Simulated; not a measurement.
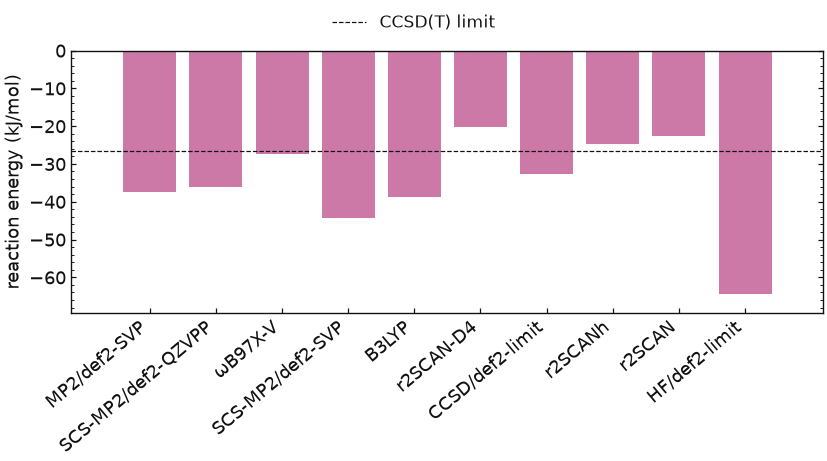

Electronic reaction energy of Si₂N₂H₈ (N[SiH2][SiH2]N) + H₂ ([H][H]) → SiNH₅ (N[SiH3]) + SiNH₅ (N[SiH3]) (SMILES in brackets) at several levels (functionals in def2-TZVPP unless a basis is named), isolated molecules at PBE0-D4 triple-zeta geometries, minima by their frequencies, no zero-point or thermal terms. The line is frozen-core CCSD(T) at the basis limit (MP2 extrapolated from triple and quadruple zeta, plus CCSD(T) less MP2 in a smaller set). No dispersion term is added to B3LYP, r2SCANh and r2SCAN. The distance of MP2/def2-SVP, SCS-MP2/def2-QZVPP and SCS-MP2/def2-SVP to the limit includes basis error.

What range do the values span, the line included?

Answer. From −64.3 kJ/mol (HF/def2-limit) to −20.2 kJ/mol (r2SCAN-D4).

Which level comes closest to the line (CCSD(T) limit), and which misses most?

Answer. Closest ωB97X-V (−27.4 kJ/mol), against −26.6 kJ/mol; farthest HF/def2-limit (−64.3 kJ/mol).

Known limits of this run: one conformer of each flexible molecule.
